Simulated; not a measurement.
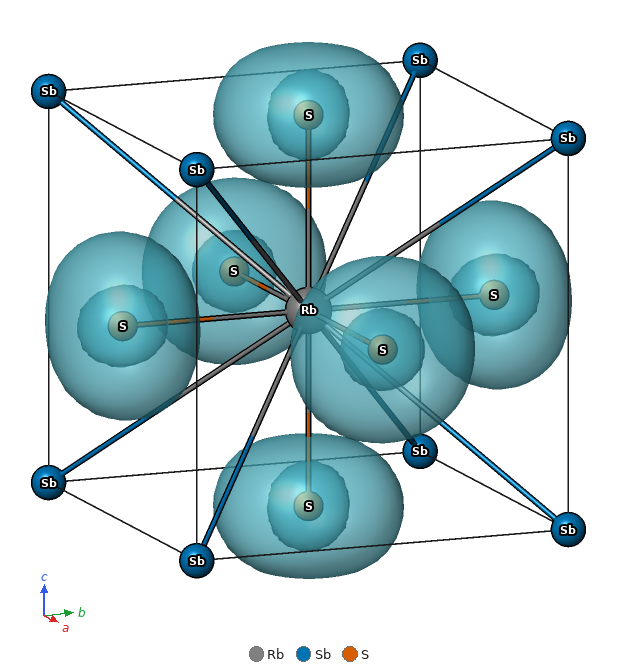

*RbSbS$_{3}$. Isosurface of the ELF at 0.75 (cyan), seen slightly off an axis. Only the valence region is drawn (cores and ρ < 0.01 e/Å³ removed). Sticks mark near contacts.*

Space group Pm-3m; a structure generated by program, which may or may not match a known phase.

Theory: DFT PBE, scalar-relativistic, plane waves, PAW.

In a PAW calculation such maps are meaningful between the atoms, not at the nuclei.

Question: What do the ELF domains correspond to?

Answer: At this value the surface marks out three regions wrapped around S (the valence shell of each), counted in one cell of 5 atoms. Any copies at cell faces, edges or corners count once.

Values along some short contacts:
Rb–S (2.67 Å): the ELF peaks at about 0.80 in the valence shell of S, 0.8 Å from its nucleus, and drops to about 0.20 between the two atoms: no localised pair shows between them. Rb–Sb (4.63 Å): the ELF is about 0.05 at the midpoint: no shared electron pair shows on this line.

Timing: the PBE cell relaxation behind this (5 atoms in its input) took 28 s of wall time on one thread of Intel Xeon Platinum 8375C (Ice Lake), with a peak memory of 0.51 GiB. The host was shared with other jobs. The program was a development build.
